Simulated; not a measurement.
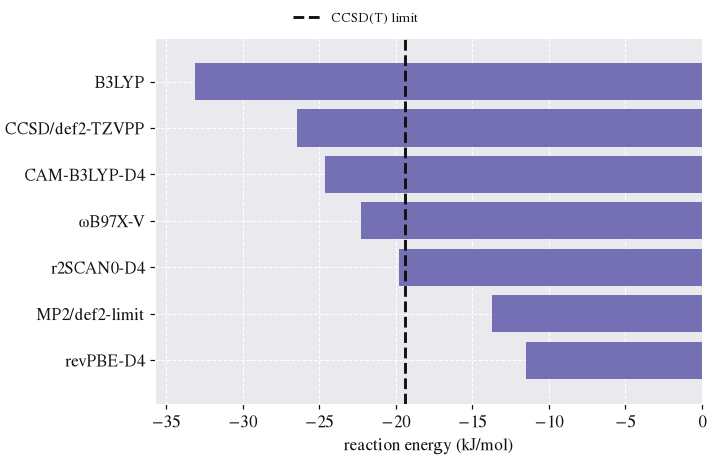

Electronic reaction energy of C₂H₉BSSi (CCBS[SiH3]) + H₂ ([H][H]) → BSiH₅S (BS[SiH3]) + C₂H₆ (CC) (SMILES in brackets) at several levels (functionals in def2-TZVPP unless a basis is named), isolated molecules at PBE0-D4 triple-zeta geometries, minima by their frequencies, no zero-point or thermal terms. The line is frozen-core CCSD(T) at the basis limit (MP2 extrapolated from triple and quadruple zeta, plus CCSD(T) less MP2 in a smaller set). No dispersion term is added to B3LYP. The distance of CCSD/def2-TZVPP to the limit includes basis error.

**What do zero-point energy and temperature add?**

Zero-point change 19.0 kJ/mol; at 298.15 K and 1 bar the CCSD(T) limit plus thermal terms gives an enthalpy of reaction of −5.4 and a free energy of −12.2 kJ/mol (harmonic PBE0-D4 modes, ideal gas).

**Give the values.**

| level | kJ/mol | less CCSD(T) limit |
| --- | --- | --- |
| B3LYP | −33.1 | −13.7 |
| CCSD/def2-TZVPP | −26.5 | −7.0 |
| CAM-B3LYP-D4 | −24.6 | −5.2 |
| ωB97X-V | −22.3 | −2.9 |
| r2SCAN0-D4 | −19.8 | −0.4 |
| MP2/def2-limit | −13.7 | 5.7 |
| revPBE-D4 | −11.5 | 7.9 |
| CCSD(T) limit | −19.4 | 0.0 |

Note: one conformer of each flexible molecule.
